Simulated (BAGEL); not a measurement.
**HF/3-21G (density fitting with cc-pvqz-jkfit) run of C4H8S (tetrahydrothiophene)**

Aim: the energy change on altering one bond length of C4H8S (tetrahydrothiophene) at HF/3-21G (density fitting with cc-pvqz-jkfit), from 2 runs. 

The calculation is run with BAGEL 1.2.2.

**1. The molecule**

C4H8S: 13 atoms, total charge 0, spin state singlet. As SMILES, `C1CCSC1`. The shape is that of a PBE0-D4/def2-TZVP optimisation. This is one conformer, not always the lowest.

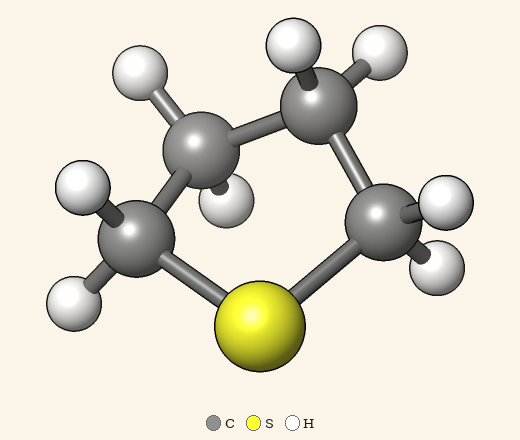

Viewed from a chosen angle; carbon grey, sulfur yellow, hydrogen white.

**2. The energy at HF/3-21G (density fitting with cc-pvqz-jkfit)**

input.json

```json
{ "bagel": [

{
  "title": "molecule",
  "basis": "3-21g",
  "df_basis": "cc-pvqz-jkfit",
  "angstrom": true,
  "geometry": [
    { "atom": "C", "xyz": [   -0.382510,    0.819340,    0.512500 ] },
    { "atom": "C", "xyz": [    0.117980,   -0.573980,    0.858310 ] },
    { "atom": "C", "xyz": [    1.070320,   -0.974870,   -0.256820 ] },
    { "atom": "S", "xyz": [    0.347160,   -0.320760,   -1.796440 ] },
    { "atom": "C", "xyz": [   -0.840130,    0.761430,   -0.936050 ] },
    { "atom": "H", "xyz": [   -1.192440,    1.144460,    1.171070 ] },
    { "atom": "H", "xyz": [    0.436210,    1.538790,    0.611380 ] },
    { "atom": "H", "xyz": [   -0.725900,   -1.270090,    0.889670 ] },
    { "atom": "H", "xyz": [    0.612810,   -0.607020,    1.832710 ] },
    { "atom": "H", "xyz": [    2.059810,   -0.536820,   -0.108390 ] },
    { "atom": "H", "xyz": [    1.181200,   -2.055990,   -0.345530 ] },
    { "atom": "H", "xyz": [   -0.842330,    1.741010,   -1.415000 ] },
    { "atom": "H", "xyz": [   -1.842190,    0.334490,   -1.017400 ] }
  ]
},
{ "title": "hf" },
{ "title": "print", "file": "orbitals.molden", "orbitals": true }

]}
```

The run is started by

```
$ BAGEL_NUM_THREADS=1 BAGEL input.json > input.out
```

Standard output:

```text
* using 1 threads per process

  ===============================================================
  ===============================================================

  *** Geometry ***

  { "atom" : "C", "xyz" : [     -0.722839,      1.548328,      0.968485 ] },
  { "atom" : "C", "xyz" : [      0.222950,     -1.084665,      1.621971 ] },
  { "atom" : "C", "xyz" : [      2.022612,     -1.842237,     -0.485319 ] },
  { "atom" : "S", "xyz" : [      0.656037,     -0.606149,     -3.394780 ] },
  { "atom" : "C", "xyz" : [     -1.587616,      1.438894,     -1.768878 ] },
  { "atom" : "H", "xyz" : [     -2.253385,      2.162716,      2.213002 ] },
  { "atom" : "H", "xyz" : [      0.824317,      2.907892,      1.155341 ] },
  { "atom" : "H", "xyz" : [     -1.371752,     -2.400122,      1.681233 ] },
  { "atom" : "H", "xyz" : [      1.158043,     -1.147102,      3.463320 ] },
  { "atom" : "H", "xyz" : [      3.892477,     -1.014443,     -0.204827 ] },
  { "atom" : "H", "xyz" : [      2.232144,     -3.885258,     -0.652957 ] },
  { "atom" : "H", "xyz" : [     -1.591773,      3.290032,     -2.673962 ] },
  { "atom" : "H", "xyz" : [     -3.481235,      0.632094,     -1.922607 ] },

  Number of auxiliary basis functions:      980

  Since a DF basis is specified, we compute 2- and 3-index integrals:
    o Being stored without compression. Storage requirement is 0.033 GB

  Number of basis functions:       65
  Number of electrons      :       48

    * METHOD: MOLECULE                             1.44

  *** RHF ***

  === Nuclear Repulsion ===
   236.5031905783

      * DIIS with orbital gradients will be used.

  === RHF iteration (3-21g) ===
      0       -550.76502815          0.01259575           0.22
      1       -550.82433624          0.00280950           0.27
      2       -550.82835359          0.00126427           0.18
      3       -550.82893426          0.00010617           0.16
      4       -550.82894476          0.00003591           0.16
      5       -550.82894592          0.00000664           0.16
      6       -550.82894597          0.00000241           0.16
      7       -550.82894597          0.00000079           0.16
      8       -550.82894597          0.00000015           0.16
      9       -550.82894597          0.00000006           0.17
     10       -550.82894597          0.00000002           0.16
     11       -550.82894597          0.00000001           0.16
    * SCF iteration converged.

    * Permanent dipole moment:
           (    0.185510,    -0.171254,    -0.959484) a.u.

    * METHOD: HF                                   2.50

    * METHOD: PRINT                                0.01

  ===============================================================
```

Run time: 4.2 s. Hardware: 1 thread of Intel Xeon Platinum 8259CL at 2.50GHz (Skylake/Cascade Lake), shared host; peak memory 0.17 GiB.

**3. The distorted shape, same level**

hf.json

```json
{ "bagel": [

{
  "title": "molecule",
  "basis": "3-21g",
  "df_basis": "cc-pvqz-jkfit",
  "angstrom": "true",
  "geometry": [
    { "atom": "C", "xyz": [      -1.569853,       0.293700,       0.334391 ] },
    { "atom": "C", "xyz": [      -1.069363,      -1.099620,       0.680201 ] },
    { "atom": "C", "xyz": [      -0.117023,      -1.500510,      -0.434929 ] },
    { "atom": "S", "xyz": [      -0.840183,      -0.846400,      -1.974549 ] },
    { "atom": "C", "xyz": [      -2.027473,       0.235790,      -1.114159 ] },
    { "atom": "H", "xyz": [      -2.379783,       0.618820,       0.992961 ] },
    { "atom": "H", "xyz": [      -0.751133,       1.013150,       0.433271 ] },
    { "atom": "H", "xyz": [      -1.913243,      -1.795730,       0.711561 ] },
    { "atom": "H", "xyz": [      -0.574533,      -1.132660,       1.654601 ] },
    { "atom": "H", "xyz": [       2.059810,      -0.536820,      -0.108390 ] },
    { "atom": "H", "xyz": [      -0.006143,      -2.581630,      -0.523639 ] },
    { "atom": "H", "xyz": [      -2.029673,       1.215370,      -1.593109 ] },
    { "atom": "H", "xyz": [      -3.029533,      -0.191150,      -1.195509 ] }
  ]
},

{ "title": "hf" },

{ "title": "print", "file": "orbitals.molden", "orbitals": "true" }

]}
```

The run is started by

```
$ BAGEL_NUM_THREADS=1 BAGEL hf.json > hf.out
```

Standard output:

```text
* using 1 threads per process

  ===============================================================
  ===============================================================

  *** Geometry ***

  { "atom" : "C", "xyz" : [     -2.966592,      0.555013,      0.631907 ] },
  { "atom" : "C", "xyz" : [     -2.020803,     -2.077981,      1.285394 ] },
  { "atom" : "C", "xyz" : [     -0.221141,     -2.835553,     -0.821897 ] },
  { "atom" : "S", "xyz" : [     -1.587716,     -1.599464,     -3.731357 ] },
  { "atom" : "C", "xyz" : [     -3.831369,      0.445579,     -2.105455 ] },
  { "atom" : "H", "xyz" : [     -4.497138,      1.169400,      1.876424 ] },
  { "atom" : "H", "xyz" : [     -1.419436,      1.914576,      0.818764 ] },
  { "atom" : "H", "xyz" : [     -3.615505,     -3.393438,      1.344655 ] },
  { "atom" : "H", "xyz" : [     -1.085710,     -2.140417,      3.126743 ] },
  { "atom" : "H", "xyz" : [      3.892477,     -1.014443,     -0.204827 ] },
  { "atom" : "H", "xyz" : [     -0.011609,     -4.878574,     -0.989534 ] },
  { "atom" : "H", "xyz" : [     -3.835526,      2.296716,     -3.010540 ] },
  { "atom" : "H", "xyz" : [     -5.724988,     -0.361221,     -2.259185 ] },

  Number of auxiliary basis functions:      980

  Since a DF basis is specified, we compute 2- and 3-index integrals:
    o Being stored without compression. Storage requirement is 0.033 GB

  Number of basis functions:       65
  Number of electrons      :       48

    * METHOD: MOLECULE                             1.81

  *** RHF ***

  === Nuclear Repulsion ===
   232.5466606795

      * DIIS with orbital gradients will be used.

  === RHF iteration (3-21g) ===
      0       -550.55033693          0.01234278           0.17
      1       -550.61425329          0.00329979           0.16
      2       -550.61968165          0.00168705           0.16
      3       -550.62097139          0.00041952           0.16
      4       -550.62111820          0.00020081           0.16
      5       -550.62116397          0.00005161           0.16
      6       -550.62116879          0.00001622           0.16
      7       -550.62116915          0.00000561           0.16
      8       -550.62116917          0.00000146           0.16
      9       -550.62116918          0.00000055           0.16
     10       -550.62116918          0.00000027           0.17
     11       -550.62116918          0.00000012           0.16
     12       -550.62116918          0.00000004           0.18
     13       -550.62116918          0.00000002           0.17
     14       -550.62116918          0.00000001           0.16
    * SCF iteration converged.

    * Permanent dipole moment:
           (    1.279896,     0.001397,    -0.679526) a.u.

    * METHOD: HF                                   2.85

    * METHOD: PRINT                                0.01

  ===============================================================
```

It took 5.1 s on 1 thread of Intel Xeon Platinum 8259CL at 2.50GHz (Skylake/Cascade Lake), shared host; peak memory 0.17 GiB.

**4. Results**

At HF/3-21G (density fitting with cc-pvqz-jkfit):

```
                                                          quantity          value
                                         first shape: total energy  -550.82895 Eh
                                        first shape: dipole moment         2.52 D
                                          first shape: HOMO energy       -8.99 eV
                                          first shape: LUMO energy        5.77 eV
                                        first shape: HOMO–LUMO gap       14.76 eV
                                     distorted shape: total energy  -550.62117 Eh
                                    distorted shape: dipole moment         3.68 D
                                      distorted shape: HOMO energy       -7.68 eV
                                      distorted shape: LUMO energy        1.10 eV
                                    distorted shape: HOMO–LUMO gap        8.78 eV
energy change with the C3–H10 bond stretched from 1.092 to 2.403 Å       5.654 eV
```

In words: One bond (distorted shape) is far stretched, which a spin-restricted single reference describes badly; a broken-symmetry solution may lie lower. With the C3–H10 bond stretched from 1.092 to 2.403 Å the energy rises by 5.65 eV (546 kJ/mol). The first shape isn't relaxed at this level, so the change isn't measured from a minimum. A restricted reference can't describe the breaking bond well at this length.
